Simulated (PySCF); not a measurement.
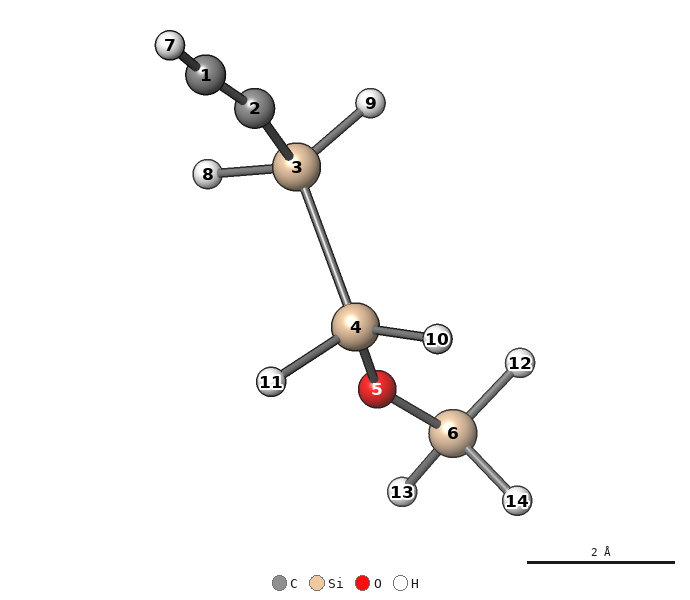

The atoms are numbered. Geometry: a frame of a GFN2-xTB molecular-dynamics simulation, not a minimum.

### How are the neighbours of atom 1 arranged?

C1 has 2 neighbours (C2 at 1.19, H7 at 1.04 Å); the arrangement is linear.

### Describe the coordination of atom 3.

Si3 has 4 neighbours (C2 at 1.86, Si4 at 2.41, H8 at 1.48, H9 at 1.45 Å); the arrangement is tetrahedral.

### How are the neighbours of atom 5 arranged?

O5 has 2 neighbours (Si4 at 1.64, Si6 at 1.62 Å); the arrangement is bent.

### What is the geometry at Si4?

Si4 has 4 neighbours (Si3 at 2.41, O5 at 1.64, H10 at 1.41, H11 at 1.54 Å); the arrangement is tetrahedral.

### What is the dihedral angle C2–Si3–Si4–O5?

171° in size, that is anti.

The PBE0/pcSseg-1 NMR shielding run behind this (14 atoms in its input) took 45 s (wall time) on one thread (processor not recorded).
